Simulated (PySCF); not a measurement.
## Electronic structure of C₅H₅N₂Si (doublet) in real space

```yaml
atoms:
  - { symbol: N, position_ang: [2.8785, -1.8790, -0.8405] }
  - { symbol: C, position_ang: [2.3693, -1.1791, -0.0773] }
  - { symbol: Si, position_ang: [1.5184, -0.2212, 1.2311] }
  - { symbol: C, position_ang: [-0.2664, 0.1206, 0.7688] }
  - { symbol: C, position_ang: [-1.0274, -0.7955, -0.1394] }
  - { symbol: C, position_ang: [-0.5935, 0.5458, -0.6611] }
  - { symbol: C, position_ang: [-1.5648, 1.5643, -0.8285] }
  - { symbol: N, position_ang: [-2.3487, 2.3942, -0.9264] }
  - { symbol: H, position_ang: [2.2885, 0.8632, 1.8109] }
  - { symbol: H, position_ang: [-0.8626, 0.6185, 1.5274] }
  - { symbol: H, position_ang: [-0.5254, -1.6619, -0.5458] }
  - { symbol: H, position_ang: [-2.0805, -0.9466, 0.0508] }
  - { symbol: H, position_ang: [0.2101, 0.5772, -1.3878] }
```

Geometry: GFN2-xTB.

The calculation used UKS B3LYP, pcH-1 on C H N Si, non-relativistic, mean-field spin-orbit, GIAO (PySCF).

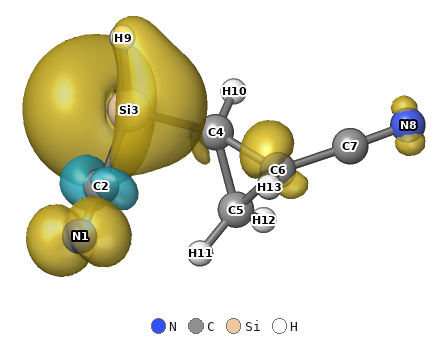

Figure 1. Isosurfaces of the spin density (α minus β) at +0.015 (yellow) and −0.015 e/Å³ (cyan), seen at a tilt.

**Describe the spin distribution.**

The unpaired spin (1 electron) lies mostly on Si3 (about 0.7) and N1 (about 0.1), in electrons by Hirshfeld's partition.

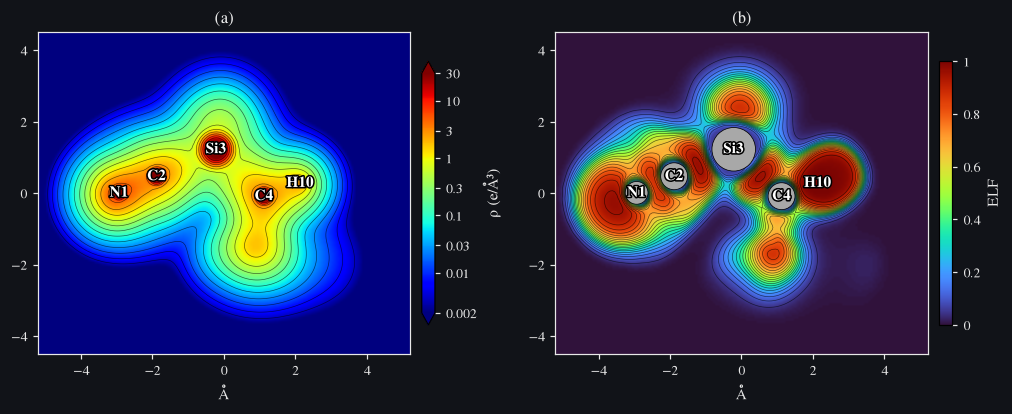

Figure 2. (a) total electron density; (b) ELF on the plane of atoms C2, Si3 and C4. Grey discs cover the atomic cores in the ELF map.

**What does the map show?**

- The section cuts through N, C, Si and H sites.
- C–N (1.15 Å): the density is about 3.6 e/Å³ at the midpoint; the ELF peaks at about 0.85 between the atoms (a short, multiple covalent bond).
- C–Si (1.83 Å): ρ at the midpoint is about 0.93 e/Å³; the ELF peaks at about 0.95 between the atoms (localised, covalent bonding).
- C–H (1.09 Å): the density is about 2 e/Å³ at the midpoint; the ELF climbs to about 1 towards the hydrogen, as it does in any bond to H; an ordinary covalent bond to hydrogen.
- C–Si (1.88 Å): ρ at the midpoint is about 0.94 e/Å³; the ELF peaks at about 0.95 between the atoms: a covalent bond.
- The ELF also peaks beside N1, away from the bonds: non-bonding electrons, paired or unpaired.

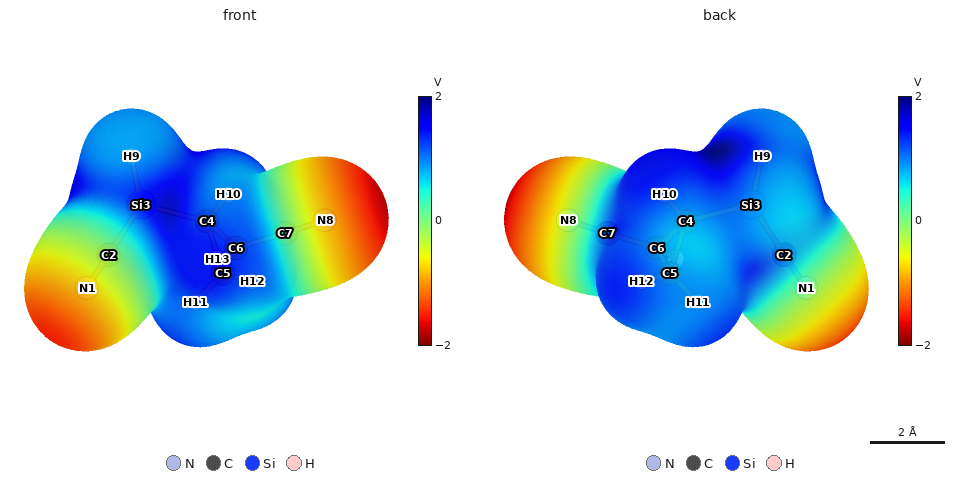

Figure 3. The electrostatic potential painted on the density surface at 0.002 e/bohr³, seen from the front and from behind; red is negative and blue positive.

**Describe the electrostatic potential map.**

The most negative region (about −1.7 V, or −39 kcal/mol for a unit charge) lies over N8, the most positive (about +1.9 V, or +44 kcal/mol for a unit charge) over Si3. N8 is a likely acceptor of a hydrogen bond.

Timing: the PySCF run behind this (13 atoms in its input) needed 88 s of wall time on one thread of Arm Neoverse V2, with a peak memory of 0.95 GiB. The host was shared with other jobs, which can slow a run.
